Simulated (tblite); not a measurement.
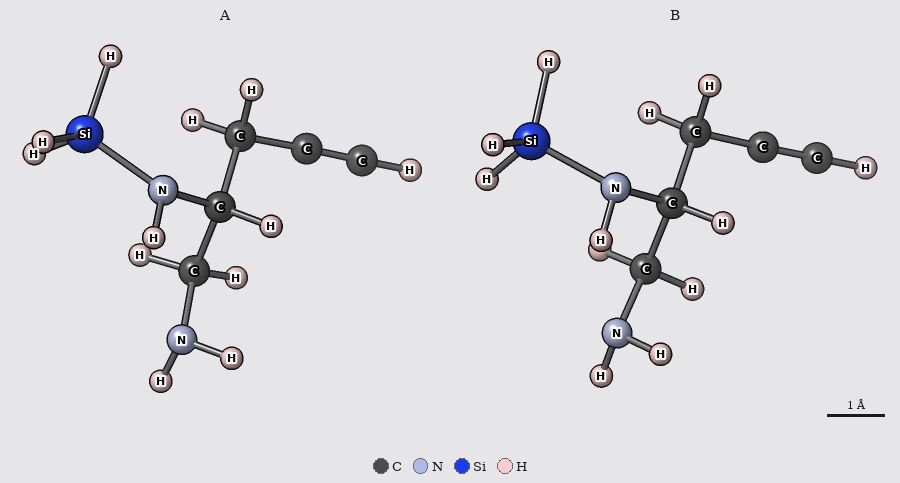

Two geometries of C5H12N2Si, drawn at one scale. One is the start of a relaxation, the other its converged end. The picture is a ball-and-stick view, seen at a tilt.

Method: tblite, GFN2-xTB geometry optimisation, gas phase. 

### Which geometry has the lower energy?

Structure A is the relaxed one. An H atom moves most after the best rigid fit: 0.49 Å. Largest moves by element: H 0.49 Å, N 0.29 Å, Si 0.18 Å, C 0.13 Å. Near-neighbour distances that change, for instance: C–C 1.492 → 1.447 Å, C–N 1.489 → 1.445 Å, H–Si 1.491 → 1.466 Å, C–H 1.068 → 1.049 Å. Among the angles between lasting bonds that change: Si–N–H 104.1° → 114.4°, N–Si–H 107.8° → 116.9°, N–C–H 108.1° → 113.6°. The energy falls by 7.33 kcal/mol in 92 geometry steps.

The GFN2-xTB geometry optimisation behind this (20 atoms in its input) took 1.2 s (wall time) on one thread of Arm Neoverse N1, with a peak memory of 0.18 GiB. The host was shared with other jobs.
